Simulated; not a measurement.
## Run report: CuH2 (charge −1), single-point calculation

The run: single-point calculation of CuH2, charge −1. Method and program: B3LYP/STO-3G, UKS.

A bond length was changed on purpose from its optimised value.

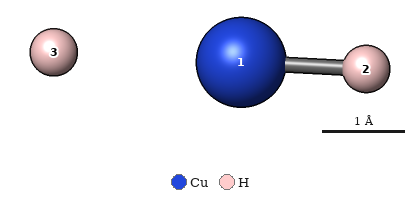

Fig. 1: The structure as given in the input (ball-and-stick view, seen at a tilt; atoms are numbered from 1 in the order of the input). Sticks mark near contacts.

Input file
```yaml
crystal:
  periodic: [false, false, false]
  atoms:
    - {symbol: Cu, position_ang: [-0.008465, -0.010660, 0.776363]}
    - {symbol: H, position_ang: [-0.026195, -0.032430, 2.329013]}
    - {symbol: H, position_ang: [0.017410, 0.021590, -1.552670]}
basis:
  gaussian:
    orbitals: STO-3G
magnetization:
  spin_polarized: true
total_charge: -1
hamiltonian:
  xc: {name: B3LYP}
accuracy: high
```

Hardware: 1 thread of Arm Neoverse V1, 24 GiB of memory available, shared host.

Command:
```bash
dft run run.yaml --threads 1 --pin off --max-ram 2610MiB --events-out events.jsonl --progress --plain --runs-dir runs
```

Output
```
Functional definition: B3LYP
  name "B3LYP"
  parameter a0 = 0.2
  parameter ax = 0.72
  parameter ac = 0.81
  exchange = (1 - a0 - ax)*slater_x + ax*b88_x + a0*exact_x
  correlation = (1 - ac)*vwn_rpa_c + ac*lyp_c
229 factors; integrals over basis functions are off by at most 4.9e-9 eV
mean field evaluation 1: about -43824.4909 eV, gradient 4.2e1 eV
mean field evaluation 2: about -44056.4899 eV, gradient 4.0e1 eV
mean field evaluation 4: about -44087.3396 eV, gradient 4.2e1 eV
mean field evaluation 8: about -44087.4224 eV, gradient 4.2e1 eV
mean field evaluation 16: about -44149.8084 eV, gradient 5.1e-1 eV
mean field evaluation 32: about -44155.1818 eV, gradient 2.5e-2 eV
mean field evaluation 64: about -44144.7864 eV, gradient 2.5e1 eV
mean field evaluation 96: about -44155.1819 eV, gradient 1.6e-8 eV
mean field evaluation 128: about -44152.4020 eV, gradient 1.8e-1 eV
mean field evaluation 160: about -44155.1819 eV, gradient 5.3e-9 eV
mean field evaluation 192: about -44153.3720 eV, gradient 2.3e-2 eV
mean field evaluation 224: about -44153.4183 eV, gradient 2.3e-2 eV
mean field -44155.18188119 eV, -1622.6730046765 hartree, gradient 1.1e-8 eV, S^2 2.324449; 9 other end points of the search recorded, 0 dependent functions left out
reference -44155.18190700 eV, -1622.6730056250 hartree; 16, 16 occupied and 4, 4 virtual orbitals, 229 factors
Total energy: -44155.18190700 eV, -1622.6730056250 hartree
```

Key numbers

| quantity | value |
| --- | --- |
| outcome | converged |
| total energy | −1622.673006 hartree |
| basis functions | 20 |
| ⟨S²⟩ | 2.324 |
| SCF solution under orbital rotations | stable |
| wall time | 80 s |
| peak memory | 0.13 GiB |

Remarks

⟨S²⟩ is 2.32 against 0.00 for a pure state: the solution is spin-contaminated.
